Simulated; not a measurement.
## Electronic structure of C$_{2}$H$_{8}$Si···H$_{2}$O in real space

```
atom    x (Å)    y (Å)    z (Å)
  Si  -0.0534   0.2776  -0.3802
   H   1.4254   0.3553  -0.6676
   C  -0.4211  -1.2382   0.6966
   C  -0.9958   0.2638  -2.0321
   H  -0.4131   1.5340   0.3714
   H   2.3792   0.6192   1.6217
   O   1.8481   0.6251   2.4428
   H  -1.4980  -1.3014   0.9555
   H   0.1672  -1.1461   1.6311
   H  -0.1351  -2.1805   0.1857
   H  -2.0928   0.2403  -1.8662
   H  -0.7633   1.1667  -2.6330
   H  -0.7263  -0.6257  -2.6383
   H   1.2792   1.4097   2.3126
```

Computed with RKS BLYP/def2-SVP.

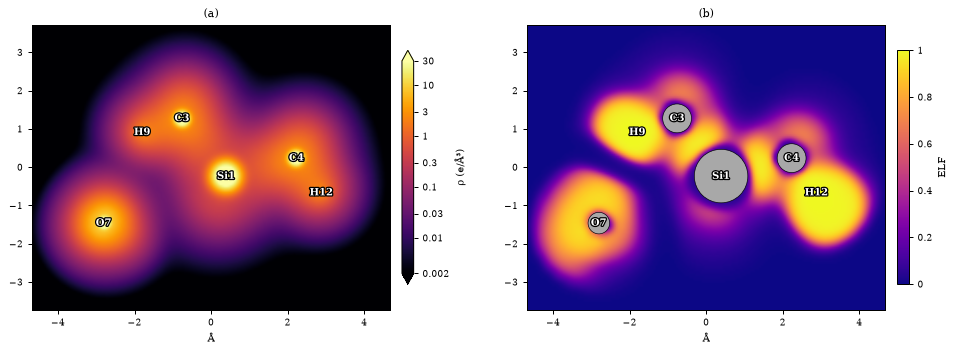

Figure 1. (a) electron density; (b) ELF on the plane of atoms Si1, C4 and H12. Grey discs cover the atomic cores in the ELF map.

Question: Describe what can be read from this map.

Answer:
- Atoms in the plane: Si, C, O and H.
- Si1···O7 (3.42 Å): the density falls to about 0.04 e/Å³ on the way; the ELF dips to about 0 between them; a non-bonded, intermolecular contact.
- C–Si (1.90 Å): the density is about 0.92 e/Å³ at the midpoint; the ELF peaks at about 0.95 between the atoms, as expected for a shared electron pair.
- C–H (1.11 Å): ρ at the midpoint is about 1.9 e/Å³; the ELF climbs to about 1 towards the hydrogen, as it does in any bond to H (a covalent bond by its length).
- The ELF also peaks beside O7, away from the bonds: lone-pair regions.

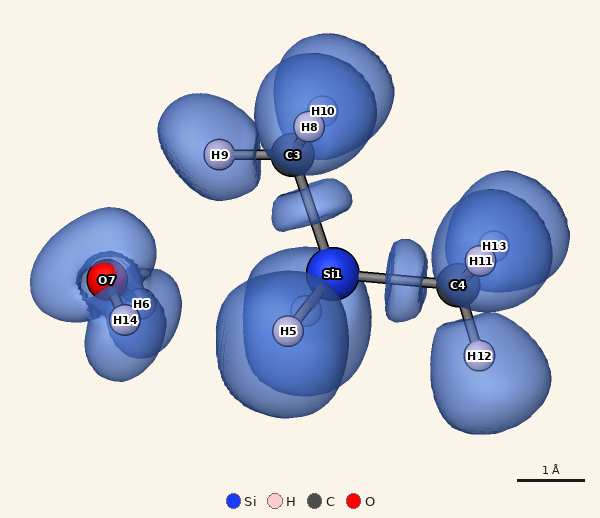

Figure 2. Isosurface of the electron localisation function at 0.8 (blue), seen across its widest extent. Core shells and regions of very low density are left out.

Question: Describe the localisation domains.

Answer: The surface consists of two regions between bonded C–Si atoms (shared pairs), eight regions around hydrogen nuclei and one joined region spread over several atoms (H, O), in which their bonds and any lone pairs are merged.

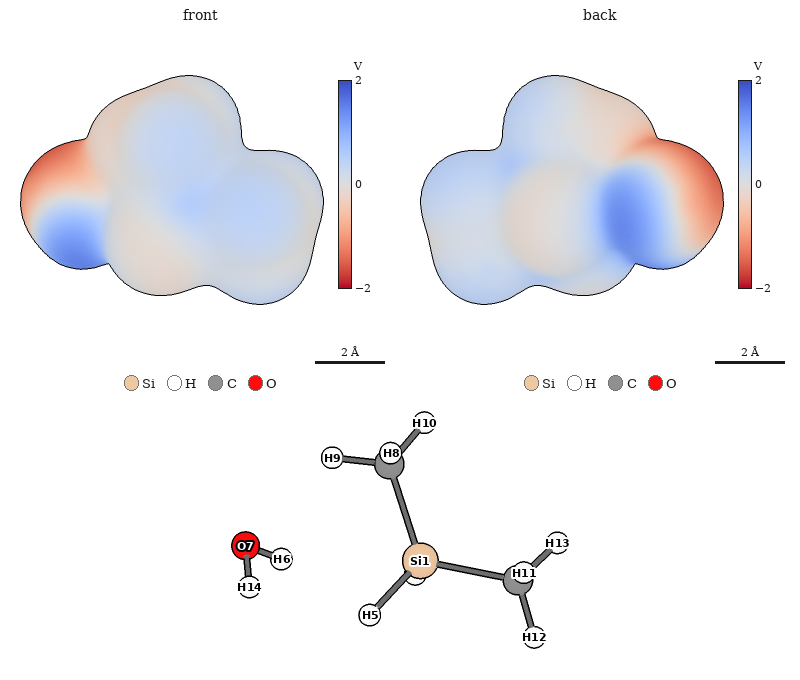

Figure 3. The molecular electrostatic potential painted on the density surface at 0.001 e/bohr³, seen from the front and from behind; red is negative and blue positive. The bare structure is drawn below in the same view.

Question: Which sites attract a positive test charge, and which a negative one?

Answer: A positive charge is drawn to the negative regions and a negative charge to the positive ones. The most negative region (about −1.5 V, or −35 kcal/mol for a unit charge) lies over O7, the most positive (about +1.4 V, or +32 kcal/mol for a unit charge) over H6 and H14. O7 is a likely acceptor of a hydrogen bond.

Timing: the BLYP/def2-SVP relaxation behind this (14 atoms in its input) took 17 s of wall time on 2 threads of AMD EPYC 9R14 (Zen 4), with a peak memory of 0.15 GiB. The command was `dft run input.yaml --threads 2 --pin off --max-ram 3072MiB --backend cpu --events-out ev --progress --plain --runs-dir out`. The host was shared, so the time is rough. The program was a development build.
